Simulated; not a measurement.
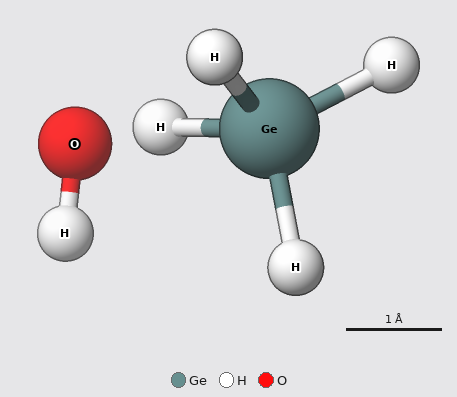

The input geometry (ball-and-stick view, seen at a tilt). Sticks mark near contacts. Bond lengths as drawn: Ge–H 1.53 to 1.69 Å and H–O 0.95 Å.

# Run report: GeH5O, molecular dynamics (part 1 of 3)

GeH5O, multiplicity 2, computed with UHF/def2-SVP.

It belongs to a series of runs on one base structure; here: dynamics from the highest image of the converged band.

## The input
```yaml
crystal:
  periodic: [false, false, false]
  atoms:
    - { symbol: Ge, position_ang: [-0.004545, 0.009769, 0.076968] }
    - { symbol: H, position_ang: [0.013555, 0.11224, 1.767413] }
    - { symbol: H, position_ang: [1.440197, -0.049395, -0.429255] }
    - { symbol: H, position_ang: [-0.728213, 1.236966, -0.485899] }
    - { symbol: H, position_ang: [-0.753013, -1.270747, -0.319505] }
    - { symbol: O, position_ang: [-0.04259, 0.012912, 3.073797] }
    - { symbol: H, position_ang: [-0.438191, -0.852843, 3.124981] }
magnetization:
  spin_polarized: true
  initial_magnetization: 1
basis:
  gaussian: { orbitals: def2-SVP }
hamiltonian:
  xc: hf
md:
  timestep: 0.5
  n_steps: 200
  ensemble: nve
  temperature: 100.0
  initial_velocities: maxwell_boltzmann
  seed: 10992
```

Hardware: 1 thread of AMD EPYC (Zen 3), 32 GiB of memory available, shared host.

Launch command:
```bash
dft run input.yaml --threads 1 --pin off --max-ram 2048MiB --backend cpu --events-out ev --progress --plain --runs-dir out
```

## Output
```
Engine: dft, x86_64-unknown-linux-gnu
Functional definition: HF
  exchange = exact_x
  correlation = 0
763 factors; integrals over basis functions are off by at most 5.3e-4 eV
mean field evaluation 1: about -58574.8480 eV, gradient 2.4e1 eV
mean field evaluation 2: about -58574.8490 eV, gradient 2.4e1 eV
mean field evaluation 4: about -58577.9196 eV, gradient 3.1e0 eV
mean field evaluation 8: about -58578.2037 eV, gradient 2.5e-1 eV
mean field evaluation 16: about -58576.9265 eV, gradient 1.2e0 eV
mean field -58578.20580141 eV, -2152.7093574678 hartree, gradient 1.2e-5 eV, S^2 0.794301; 0 other end points of the search recorded, 0 dependent functions left out
the calculation of the forces begins
reference -58578.20580141 eV, -2152.7093574678 hartree; 23, 22 occupied and 48, 49 virtual orbitals, 763 factors
md step     0: t =     0.00 fs  T =   100.0 K  F+E_penalty+E_count = -58578.20580141 eV  E_kin = 0.064630 eV  conserved = -58578.14117141 eV  (54 SCF iters)
these checks for a lower state are left out or cut short: starts, cluster_reference, orbital_swaps, neighbouring_geometries, increment
763 factors; integrals over basis functions are off by at most 5.3e-4 eV
mean field -58578.20486792 eV, -2152.7093231628 hartree, gradient 1.7e-5 eV, S^2 0.794022; 0 other end points of the search recorded, 0 dependent functions left out
the calculation of the forces begins
reference -58578.20486792 eV, -2152.7093231628 hartree; 23, 22 occupied and 48, 49 virtual orbitals, 763 factors
md step     1: t =     0.50 fs  T =    98.6 K  F+E_penalty+E_count = -58578.20486792 eV  E_kin = 0.063704 eV  conserved = -58578.14116352 eV  (36 SCF iters)
[... from here on the SCF iterations and repeated set-up lines of each step are left out, up to the last step ...]
md step     2: t =     1.00 fs  T =    94.3 K  F+E_penalty+E_count = -58578.20209550 eV  E_kin = 0.060956 eV  conserved = -58578.14113938 eV  (36 SCF iters)
md step     3: t =     1.50 fs  T =    87.8 K  F+E_penalty+E_count = -58578.19787006 eV  E_kin = 0.056767 eV  conserved = -58578.14110259 eV  (36 SCF iters)
md step     4: t =     2.00 fs  T =    80.0 K  F+E_penalty+E_count = -58578.19277804 eV  E_kin = 0.051719 eV  conserved = -58578.14105859 eV  (36 SCF iters)
md step     5: t =     2.50 fs  T =    72.0 K  F+E_penalty+E_count = -58578.18751831 eV  E_kin = 0.046504 eV  conserved = -58578.14101433 eV  (36 SCF iters)
md step     6: t =     3.00 fs  T =    64.7 K  F+E_penalty+E_count = -58578.18279592 eV  E_kin = 0.041820 eV  conserved = -58578.14097594 eV  (36 SCF iters)
md step     7: t =     3.50 fs  T =    59.2 K  F+E_penalty+E_count = -58578.17922217 eV  E_kin = 0.038274 eV  conserved = -58578.14094835 eV  (36 SCF iters)
md step     8: t =     4.00 fs  T =    56.2 K  F+E_penalty+E_count = -58578.17723940 eV  E_kin = 0.036306 eV  conserved = -58578.14093354 eV  (36 SCF iters)
md step     9: t =     4.50 fs  T =    55.9 K  F+E_penalty+E_count = -58578.17709061 eV  E_kin = 0.036160 eV  conserved = -58578.14093033 eV  (37 SCF iters)
md step    10: t =     5.00 fs  T =    58.6 K  F+E_penalty+E_count = -58578.17883924 eV  E_kin = 0.037905 eV  conserved = -58578.14093470 eV  (34 SCF iters)
md step    11: t =     5.50 fs  T =    64.2 K  F+E_penalty+E_count = -58578.18243344 eV  E_kin = 0.041492 eV  conserved = -58578.14094151 eV  (34 SCF iters)
md step    12: t =     6.00 fs  T =    72.5 K  F+E_penalty+E_count = -58578.18779230 eV  E_kin = 0.046846 eV  conserved = -58578.14094638 eV  (34 SCF iters)
md step    13: t =     6.50 fs  T =    83.5 K  F+E_penalty+E_count = -58578.19488228 eV  E_kin = 0.053934 eV  conserved = -58578.14094802 eV  (34 SCF iters)
md step    14: t =     7.00 fs  T =    97.2 K  F+E_penalty+E_count = -58578.20374625 eV  E_kin = 0.062795 eV  conserved = -58578.14095128 eV  (34 SCF iters)
md step    15: t =     7.50 fs  T =   113.7 K  F+E_penalty+E_count = -58578.21444475 eV  E_kin = 0.073478 eV  conserved = -58578.14096677 eV  (35 SCF iters)
md step    16: t =     8.00 fs  T =   132.9 K  F+E_penalty+E_count = -58578.22689801 eV  E_kin = 0.085884 eV  conserved = -58578.14101399 eV  (35 SCF iters)
md step    17: t =     8.50 fs  T =   154.0 K  F+E_penalty+E_count = -58578.24062893 eV  E_kin = 0.099518 eV  conserved = -58578.14111046 eV  (35 SCF iters)
md step    18: t =     9.00 fs  T =   175.2 K  F+E_penalty+E_count = -58578.25450411 eV  E_kin = 0.113239 eV  conserved = -58578.14126526 eV  (35 SCF iters)
md step    19: t =     9.50 fs  T =   193.6 K  F+E_penalty+E_count = -58578.26660852 eV  E_kin = 0.125142 eV  conserved = -58578.14146617 eV  (36 SCF iters)
md step    20: t =    10.00 fs  T =   205.4 K  F+E_penalty+E_count = -58578.27444138 eV  E_kin = 0.132772 eV  conserved = -58578.14166913 eV  (36 SCF iters)
md step    21: t =    10.50 fs  T =   207.0 K  F+E_penalty+E_count = -58578.27557004 eV  E_kin = 0.133768 eV  conserved = -58578.14180191 eV  (35 SCF iters)
md step    22: t =    11.00 fs  T =   196.4 K  F+E_penalty+E_count = -58578.26869309 eV  E_kin = 0.126908 eV  conserved = -58578.14178538 eV  (36 SCF iters)
md step    23: t =    11.50 fs  T =   175.2 K  F+E_penalty+E_count = -58578.25478616 eV  E_kin = 0.113215 eV  conserved = -58578.14157106 eV  (35 SCF iters)
md step    24: t =    12.00 fs  T =   149.4 K  F+E_penalty+E_count = -58578.23774622 eV  E_kin = 0.096560 eV  conserved = -58578.14118576 eV  (36 SCF iters)
md step    25: t =    12.50 fs  T =   128.7 K  F+E_penalty+E_count = -58578.22390183 eV  E_kin = 0.083152 eV  conserved = -58578.14074983 eV  (37 SCF iters)
md step    26: t =    13.00 fs  T =   123.3 K  F+E_penalty+E_count = -58578.22015283 eV  E_kin = 0.079712 eV  conserved = -58578.14044060 eV  (38 SCF iters)
md step    27: t =    13.50 fs  T =   140.6 K  F+E_penalty+E_count = -58578.23130099 eV  E_kin = 0.090894 eV  conserved = -58578.14040675 eV  (39 SCF iters)
md step    28: t =    14.00 fs  T =   181.3 K  F+E_penalty+E_count = -58578.25785110 eV  E_kin = 0.117171 eV  conserved = -58578.14068003 eV  (40 SCF iters)
md step    29: t =    14.50 fs  T =   238.9 K  F+E_penalty+E_count = -58578.29555012 eV  E_kin = 0.154396 eV  conserved = -58578.14115397 eV  (131 SCF iters)
md step    30: t =    15.00 fs  T =   302.2 K  F+E_penalty+E_count = -58578.33697259 eV  E_kin = 0.195326 eV  conserved = -58578.14164669 eV  (39 SCF iters)
md step    31: t =    15.50 fs  T =   359.4 K  F+E_penalty+E_count = -58578.37425451 eV  E_kin = 0.232258 eV  conserved = -58578.14199663 eV  (39 SCF iters)
md step    32: t =    16.00 fs  T =   401.4 K  F+E_penalty+E_count = -58578.40157096 eV  E_kin = 0.259444 eV  conserved = -58578.14212695 eV  (37 SCF iters)
md step    33: t =    16.50 fs  T =   424.5 K  F+E_penalty+E_count = -58578.41638390 eV  E_kin = 0.274332 eV  conserved = -58578.14205146 eV  (37 SCF iters)
md step    34: t =    17.00 fs  T =   429.4 K  F+E_penalty+E_count = -58578.41933275 eV  E_kin = 0.277493 eV  conserved = -58578.14183980 eV  (37 SCF iters)
md step    35: t =    17.50 fs  T =   420.4 K  F+E_penalty+E_count = -58578.41325276 eV  E_kin = 0.271679 eV  conserved = -58578.14157348 eV  (37 SCF iters)
md step    36: t =    18.00 fs  T =   403.3 K  F+E_penalty+E_count = -58578.40195740 eV  E_kin = 0.260640 eV  conserved = -58578.14131759 eV  (39 SCF iters)
md step    37: t =    18.50 fs  T =   383.9 K  F+E_penalty+E_count = -58578.38923672 eV  E_kin = 0.248128 eV  conserved = -58578.14110917 eV  (38 SCF iters)
md step    38: t =    19.00 fs  T =   367.2 K  F+E_penalty+E_count = -58578.37826112 eV  E_kin = 0.237302 eV  conserved = -58578.14095896 eV  (40 SCF iters)
md step    39: t =    19.50 fs  T =   356.7 K  F+E_penalty+E_count = -58578.37136972 eV  E_kin = 0.230508 eV  conserved = -58578.14086170 eV  (39 SCF iters)
md step    40: t =    20.00 fs  T =   354.8 K  F+E_penalty+E_count = -58578.37011096 eV  E_kin = 0.229304 eV  conserved = -58578.14080717 eV  (39 SCF iters)
md step    41: t =    20.50 fs  T =   363.0 K  F+E_penalty+E_count = -58578.37538039 eV  E_kin = 0.234596 eV  conserved = -58578.14078435 eV  (40 SCF iters)
md step    42: t =    21.00 fs  T =   381.8 K  F+E_penalty+E_count = -58578.38754752 eV  E_kin = 0.246754 eV  conserved = -58578.14079322 eV  (60 SCF iters)
md step    43: t =    21.50 fs  T =   411.0 K  F+E_penalty+E_count = -58578.40647361 eV  E_kin = 0.265633 eV  conserved = -58578.14084056 eV  (62 SCF iters)
md step    44: t =    22.00 fs  T =   449.5 K  F+E_penalty+E_count = -58578.43141932 eV  E_kin = 0.290481 eV  conserved = -58578.14093814 eV  (63 SCF iters)
md step    45: t =    22.50 fs  T =   494.8 K  F+E_penalty+E_count = -58578.46087874 eV  E_kin = 0.319779 eV  conserved = -58578.14109957 eV  (61 SCF iters)
md step    46: t =    23.00 fs  T =   543.2 K  F+E_penalty+E_count = -58578.49242492 eV  E_kin = 0.351100 eV  conserved = -58578.14132496 eV  (63 SCF iters)
md step    47: t =    23.50 fs  T =   589.7 K  F+E_penalty+E_count = -58578.52272379 eV  E_kin = 0.381128 eV  conserved = -58578.14159562 eV  (61 SCF iters)
md step    48: t =    24.00 fs  T =   628.1 K  F+E_penalty+E_count = -58578.54783998 eV  E_kin = 0.405972 eV  conserved = -58578.14186801 eV  (62 SCF iters)
md step    49: t =    24.50 fs  T =   652.7 K  F+E_penalty+E_count = -58578.56392079 eV  E_kin = 0.421846 eV  conserved = -58578.14207511 eV  (59 SCF iters)
md step    50: t =    25.00 fs  T =   659.3 K  F+E_penalty+E_count = -58578.56822503 eV  E_kin = 0.426087 eV  conserved = -58578.14213847 eV  (60 SCF iters)
md step    51: t =    25.50 fs  T =   647.2 K  F+E_penalty+E_count = -58578.56029505 eV  E_kin = 0.418299 eV  conserved = -58578.14199567 eV  (59 SCF iters)
md step    52: t =    26.00 fs  T =   620.8 K  F+E_penalty+E_count = -58578.54286017 eV  E_kin = 0.401226 eV  conserved = -58578.14163464 eV  (60 SCF iters)
md step    53: t =    26.50 fs  T =   589.2 K  F+E_penalty+E_count = -58578.52193065 eV  E_kin = 0.380804 eV  conserved = -58578.14112691 eV  (58 SCF iters)
md step    54: t =    27.00 fs  T =   564.7 K  F+E_penalty+E_count = -58578.50562538 eV  E_kin = 0.364998 eV  conserved = -58578.14062784 eV  (58 SCF iters)
md step    55: t =    27.50 fs  T =   559.3 K  F+E_penalty+E_count = -58578.50177247 eV  E_kin = 0.361449 eV  conserved = -58578.14032393 eV  (64 SCF iters)
md step    56: t =    28.00 fs  T =   579.8 K  F+E_penalty+E_count = -58578.51509120 eV  E_kin = 0.374749 eV  conserved = -58578.14034226 eV  (51 SCF iters)
md step    57: t =    28.50 fs  T =   626.0 K  F+E_penalty+E_count = -58578.54528947 eV  E_kin = 0.404610 eV  conserved = -58578.14067958 eV  (60 SCF iters)
md step    58: t =    29.00 fs  T =   689.9 K  F+E_penalty+E_count = -58578.58711462 eV  E_kin = 0.445912 eV  conserved = -58578.14120239 eV  (58 SCF iters)
md step    59: t =    29.50 fs  T =   759.1 K  F+E_penalty+E_count = -58578.63234037 eV  E_kin = 0.490618 eV  conserved = -58578.14172253 eV  (59 SCF iters)
md step    60: t =    30.00 fs  T =   820.9 K  F+E_penalty+E_count = -58578.67261413 eV  E_kin = 0.530528 eV  conserved = -58578.14208662 eV  (60 SCF iters)
md step    61: t =    30.50 fs  T =   865.9 K  F+E_penalty+E_count = -58578.70184143 eV  E_kin = 0.559615 eV  conserved = -58578.14222637 eV  (60 SCF iters)
md step    62: t =    31.00 fs  T =   890.0 K  F+E_penalty+E_count = -58578.71733118 eV  E_kin = 0.575176 eV  conserved = -58578.14215535 eV  (61 SCF iters)
md step    63: t =    31.50 fs  T =   894.0 K  F+E_penalty+E_count = -58578.71969743 eV  E_kin = 0.577763 eV  conserved = -58578.14193492 eV  (59 SCF iters)
md step    64: t =    32.00 fs  T =   882.5 K  F+E_penalty+E_count = -58578.71198432 eV  E_kin = 0.570344 eV  conserved = -58578.14164006 eV  (60 SCF iters)
md step    65: t =    32.50 fs  T =   862.1 K  F+E_penalty+E_count = -58578.69853709 eV  E_kin = 0.557202 eV  conserved = -58578.14133528 eV  (60 SCF iters)
md step    66: t =    33.00 fs  T =   840.0 K  F+E_penalty+E_count = -58578.68398504 eV  E_kin = 0.542919 eV  conserved = -58578.14106627 eV  (58 SCF iters)
md step    67: t =    33.50 fs  T =   822.6 K  F+E_penalty+E_count = -58578.67249278 eV  E_kin = 0.531631 eV  conserved = -58578.14086136 eV  (59 SCF iters)
md step    68: t =    34.00 fs  T =   814.7 K  F+E_penalty+E_count = -58578.66728918 eV  E_kin = 0.526558 eV  conserved = -58578.14073142 eV  (59 SCF iters)
md step    69: t =    34.50 fs  T =   819.7 K  F+E_penalty+E_count = -58578.67043471 eV  E_kin = 0.529754 eV  conserved = -58578.14068071 eV  (54 SCF iters)
md step    70: t =    35.00 fs  T =   838.7 K  F+E_penalty+E_count = -58578.68273624 eV  E_kin = 0.542029 eV  conserved = -58578.14070736 eV  (52 SCF iters)
md step    71: t =    35.50 fs  T =   871.0 K  F+E_penalty+E_count = -58578.70376268 eV  E_kin = 0.562956 eV  conserved = -58578.14080649 eV  (51 SCF iters)
md step    72: t =    36.00 fs  T =   914.4 K  F+E_penalty+E_count = -58578.73192043 eV  E_kin = 0.590949 eV  conserved = -58578.14097120 eV  (64 SCF iters)
md step    73: t =    36.50 fs  T =   964.5 K  F+E_penalty+E_count = -58578.76457908 eV  E_kin = 0.623389 eV  conserved = -58578.14119054 eV  (66 SCF iters)
md step    74: t =    37.00 fs  T =  1016.3 K  F+E_penalty+E_count = -58578.79826569 eV  E_kin = 0.656819 eV  conserved = -58578.14144623 eV  (65 SCF iters)
md step    75: t =    37.50 fs  T =  1063.4 K  F+E_penalty+E_count = -58578.82896937 eV  E_kin = 0.687256 eV  conserved = -58578.14171380 eV  (64 SCF iters)
md step    76: t =    38.00 fs  T =  1099.5 K  F+E_penalty+E_count = -58578.85258324 eV  E_kin = 0.710630 eV  conserved = -58578.14195366 eV  (63 SCF iters)
md step    77: t =    38.50 fs  T =  1119.3 K  F+E_penalty+E_count = -58578.86553520 eV  E_kin = 0.723419 eV  conserved = -58578.14211594 eV  (65 SCF iters)
md step    78: t =    39.00 fs  T =  1119.3 K  F+E_penalty+E_count = -58578.86557488 eV  E_kin = 0.723429 eV  conserved = -58578.14214550 eV  (198 SCF iters)
md step    79: t =    39.50 fs  T =  1099.5 K  F+E_penalty+E_count = -58578.85260848 eV  E_kin = 0.710610 eV  conserved = -58578.14199812 eV  (63 SCF iters)
md step    80: t =    40.00 fs  T =  1064.0 K  F+E_penalty+E_count = -58578.82932440 eV  E_kin = 0.687658 eV  conserved = -58578.14166677 eV  (64 SCF iters)
md step    81: t =    40.50 fs  T =  1021.2 K  F+E_penalty+E_count = -58578.80122612 eV  E_kin = 0.660021 eV  conserved = -58578.14120497 eV  (66 SCF iters)
md step    82: t =    41.00 fs  T =   982.5 K  F+E_penalty+E_count = -58578.77572757 eV  E_kin = 0.634995 eV  conserved = -58578.14073260 eV  (63 SCF iters)
md step    83: t =    41.50 fs  T =   959.1 K  F+E_penalty+E_count = -58578.76027305 eV  E_kin = 0.619870 eV  conserved = -58578.14040320 eV  (78 SCF iters)
md step    84: t =    42.00 fs  T =   958.8 K  F+E_penalty+E_count = -58578.76000232 eV  E_kin = 0.619665 eV  conserved = -58578.14033725 eV  (80 SCF iters)
md step    85: t =    42.50 fs  T =   983.1 K  F+E_penalty+E_count = -58578.77594452 eV  E_kin = 0.635385 eV  conserved = -58578.14055925 eV  (74 SCF iters)
md step    86: t =    43.00 fs  T =  1026.9 K  F+E_penalty+E_count = -58578.80464976 eV  E_kin = 0.663665 eV  conserved = -58578.14098439 eV  (64 SCF iters)
md step    87: t =    43.50 fs  T =  1080.0 K  F+E_penalty+E_count = -58578.83945896 eV  E_kin = 0.697996 eV  conserved = -58578.14146276 eV  (63 SCF iters)
md step    88: t =    44.00 fs  T =  1130.9 K  F+E_penalty+E_count = -58578.87276079 eV  E_kin = 0.730909 eV  conserved = -58578.14185164 eV  (63 SCF iters)
md step    89: t =    44.50 fs  T =  1169.9 K  F+E_penalty+E_count = -58578.89818881 eV  E_kin = 0.756122 eV  conserved = -58578.14206719 eV  (64 SCF iters)
md step    90: t =    45.00 fs  T =  1191.2 K  F+E_penalty+E_count = -58578.91197818 eV  E_kin = 0.769884 eV  conserved = -58578.14209392 eV  (63 SCF iters)
md step    91: t =    45.50 fs  T =  1193.4 K  F+E_penalty+E_count = -58578.91328572 eV  E_kin = 0.771319 eV  conserved = -58578.14196690 eV  (65 SCF iters)
```

Cost: the run behind this (7 atoms in its input) took 8.6 min of wall time on one thread of AMD EPYC 7R43 (Zen 3). The machine was shared, and the program was a development build.
